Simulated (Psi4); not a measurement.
# Run report: CHAlFO (charge +1), single-point calculation

The run: single-point calculation of CHAlFO, charge +1, SMILES [O+]#[C][AlH][F]. Method and program: M06-2X/def2-QZVPP, RKS, dispersion D3(0) (Psi4 1.11).

The run did not end well. The geometry comes from this level: GFN2-xTB.

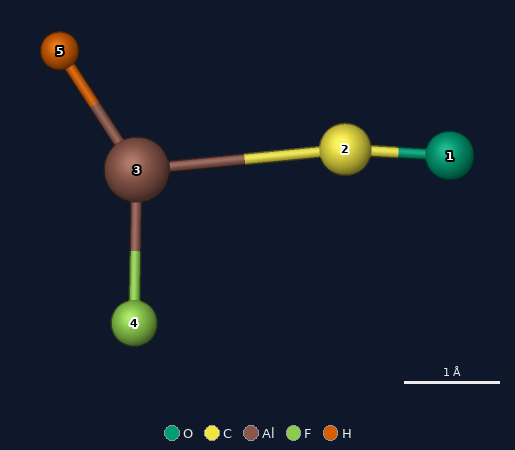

The structure as given in the input (ball-and-stick view, seen on its broad side; atoms are numbered from 1 in the order of the input). Sticks mark near contacts. Bond lengths as drawn: Al–C 2.20 Å, Al–F 1.62 Å, Al–H 1.49 Å and C–O 1.10 Å.

### Input (calc.dat)
```
memory 1600 MB

molecule m {
  1 1
  O      0.875470    -1.765280     1.316800
  C      0.590070    -0.886690     0.714870
  Al    -0.292060     0.719910    -0.510680
  F     -1.742320     0.033220    -0.702740
  H      0.568840     1.898850    -0.818240
}

set {
  reference    rks
  scf_type     disk_df
  diis         false
  df_basis_scf cc-pvtz-jkfit
  maxiter      60
}

energy("m06-2x-d3zero2b/def2-QZVPP")
```

Machine: 1 thread of INTEL XEON PLATINUM @ 2.30GHz (Emerald Rapids), 24 GiB of memory available, shared host.

Run as:
```bash
psi4 -i calc.dat -o calc.out -n 1
```

### The program's output
```
Psi4 1.11 release

   => Loading Basis Set <=

    Name: DEF2-QZVPP
    Role: ORBITAL
    Keyword: BASIS

   => M06-2X-D3: Empirical Dispersion <=

        s6 =       1.000000
        s8 =       0.000000
       sr6 =       1.619000
    alpha6 =      14.000000
       sr8 =       1.000000

         ---------------------------------------------------------
                                   SCF
                              RKS Reference
                        1 Threads,   1525 MiB Core
         ---------------------------------------------------------

  ==> Geometry <==

    Molecular point group: c1
    Full point group: C1

    Geometry (in Angstrom), charge = 1, multiplicity = 1:

       Center              X                  Y                   Z               Mass
    ------------   -----------------  -----------------  -----------------  -----------------
         O            1.133187202182    -1.539805695029     1.294314395973    15.994914619570
         C            0.847787202182    -0.661215695029     0.692384395973    12.000000000000
         AL          -0.034342797818     0.945384304971    -0.533165604027    26.981538530000
         F           -1.484602797818     0.258694304971    -0.725225604027    18.998403162730
         H            0.826557202182     2.124324304971    -0.840725604027     1.007825032230

  Running in c1 symmetry.

  Rotational constants: A =      0.53339  B =      0.10268  C =      0.08610 [cm^-1]
  Rotational constants: A =  15990.52638  B =   3078.18763  C =   2581.29360 [MHz]
  Nuclear repulsion =  125.006586218126358

  Charge       = 1
  Multiplicity = 1
  Electrons    = 36
  Nalpha       = 18
  Nbeta        = 18

  ==> Algorithm <==

  SCF Algorithm Type is DISK_DF.
  DIIS disabled.
  MOM disabled.
  Fractional occupation disabled.
  Guess Type is SAD.
  Energy threshold   = 1.00e-06
  Density threshold  = 1.00e-06
  Integral threshold = 1.00e-12

  ==> Primary Basis <==

  Basis Set: DEF2-QZVPP
    Blend: DEF2-QZVPP
    Number of shells: 83
    Number of basis functions: 271
    Number of Cartesian functions: 337
    Spherical Harmonics?: true
    Max angular momentum: 4

  ==> DFT Potential <==

   => LibXC <=

    Version 7.1.2

   => Composite Functional: M06-2X-D3ZERO2B <=

    Deriv               =              1
    GGA                 =           TRUE
    Meta                =           TRUE

    Exchange Hybrid     =           TRUE
    MP2 Hybrid          =          FALSE

   => Exchange Functionals <=

    1.0000   XC_HYB_MGGA_X_M06_2X

   => Exact (HF) Exchange <=

    0.5400               HF

   => Correlation Functionals <=

    1.0000   XC_MGGA_C_M06_2X

   => LibXC Density Thresholds  <==

    XC_MGGA_C_M06_2X:  1.00E-12
    XC_HYB_MGGA_X_M06_2X:  1.00E-15

   => Molecular Quadrature <=

    Radial Scheme          =       TREUTLER
    Pruning Scheme         =           NONE
    Nuclear Scheme         =       TREUTLER

    Blocking Scheme        =         OCTREE
    BS radius alpha        =              1
    Pruning alpha          =              1
    Radial Points          =             75
    Spherical Points       =            302
    Total Points           =         110077
    Total Blocks           =            877
    Max Points             =            256
    Max Functions          =            253
    Weights Tolerance      =       1.00E-15

   => Loading Basis Set <=

    Name: CC-PVTZ-JKFIT
    Role: JKFIT
    Keyword: DF_BASIS_SCF

  ==> Integral Setup <==

  ==> DiskDFJK: Density-Fitted J/K Matrices <==

    J tasked:                  Yes
    K tasked:                  Yes
    wK tasked:                  No
    Integrals threads:           1
    Memory [MiB]:              103
    Algorithm:                Disk
    Integral Cache:           NONE
    Schwarz Cutoff:          1E-12
    Fitting Condition:       1E-10

   => Auxiliary Basis Set <=

  Basis Set: CC-PVTZ-JKFIT
    Blend: CC-PVTZ-JKFIT
    Number of shells: 122
    Number of basis functions: 388
    Number of Cartesian functions: 468
    Spherical Harmonics?: true
    Max angular momentum: 4

  Cached 50.1% of DFT collocation blocks in 0.702 [GiB].

  Minimum eigenvalue in the overlap matrix is 1.0164769931E-04.
  Reciprocal condition number of the overlap matrix is 1.5848896582E-05.
    Using symmetric orthogonalization.

  ==> Pre-Iterations <==

  SCF Guess: Superposition of Atomic Densities via on-the-fly atomic UHF (no occupation information).

   -------------------------
    Irrep   Nso     Nmo
   -------------------------
     A        271     271
   -------------------------
    Total     271     271
   -------------------------

  ==> Iterations <==

                           Total Energy        Delta E     RMS |[F,P]|

   @DF-RKS iter SAD:  -455.23552373263522   -4.55236e+02   0.00000e+00
   @DF-RKS iter   1:  -455.89670614889599   -6.61182e-01   2.04262e-03 ADIIS
   @DF-RKS iter   2:  -455.79656253519346    1.00144e-01   2.99186e-03 ADIIS
   @DF-RKS iter   3:  -455.99225270839145   -1.95690e-01   3.73028e-04 ADIIS
   @DF-RKS iter   4:  -455.99115929195614    1.09342e-03   4.36693e-04 ADIIS
   @DF-RKS iter   5:  -455.99468870411920   -3.52941e-03   5.32109e-05
   @DF-RKS iter   6:  -455.99463608283838    5.26213e-05   7.15767e-05
   @DF-RKS iter   7:  -455.99449089199112    1.45191e-04   1.07281e-04 ADIIS
   @DF-RKS iter   8:  -455.99464660363282   -1.55712e-04   6.92117e-05
   @DF-RKS iter   9:  -455.99453027375853    1.16330e-04   1.00241e-04 ADIIS
[... 41 lines of further cycles ...]
   @DF-RKS iter  51:  -455.99468477977302    4.08684e-05   4.95827e-05
   @DF-RKS iter  52:  -455.99455699819936    1.27782e-04   8.74576e-05
   @DF-RKS iter  53:  -455.99416634525471    3.90653e-04   1.53492e-04 ADIIS
   @DF-RKS iter  54:  -455.99473903662499   -5.72691e-04   1.58487e-05
   @DF-RKS iter  55:  -455.99472611692005    1.29197e-05   2.78581e-05
   @DF-RKS iter  56:  -455.99468585054348    4.02664e-05   4.91110e-05
   @DF-RKS iter  57:  -455.99456193933656    1.23911e-04   8.63361e-05
   @DF-RKS iter  58:  -455.99417202883853    3.89910e-04   1.52561e-04 ADIIS
   @DF-RKS iter  59:  -455.99474516720295   -5.73138e-04   1.07386e-06
   @DF-RKS iter  60:  -455.99474510830106    5.89019e-08   1.89097e-06

PsiException: Could not converge SCF iterations in 60 iterations.

  Failed to converge.

psi4.driver.p4util.exceptions.SCFConvergenceError: Could not converge SCF iterations in 60 iterations.

Printing out the relevant lines from the Psithon --> Python processed input file:
    core.set_global_option("REFERENCE", "rks")
    core.set_global_option("SCF_TYPE", "disk_df")
    core.set_global_option("DIIS", "false")
    core.set_global_option("DF_BASIS_SCF", "cc-pvtz-jkfit")
    core.set_global_option("MAXITER", 60)
--> energy("m06-2x-d3zero2b/def2-QZVPP")

!------------------------------------------------------!
!                                                      !
!  Could not converge SCF iterations in 60 iterations. !
!                                                      !
!------------------------------------------------------!

    Psi4 run time: 0:01:52.46
```

### What the run reported

```json
{"quantity": "outcome", "value": "not converged"}
{"quantity": "wall time", "value": "1.9 min"}
{"quantity": "peak memory", "value": "1.1 GiB"}
```

Settings chosen away from the usual ones: diis set to false; df_basis_scf set to cc-pvtz-jkfit. The run did not converge: “Could not converge SCF iterations in 60 iterations.” Its last values are not results.
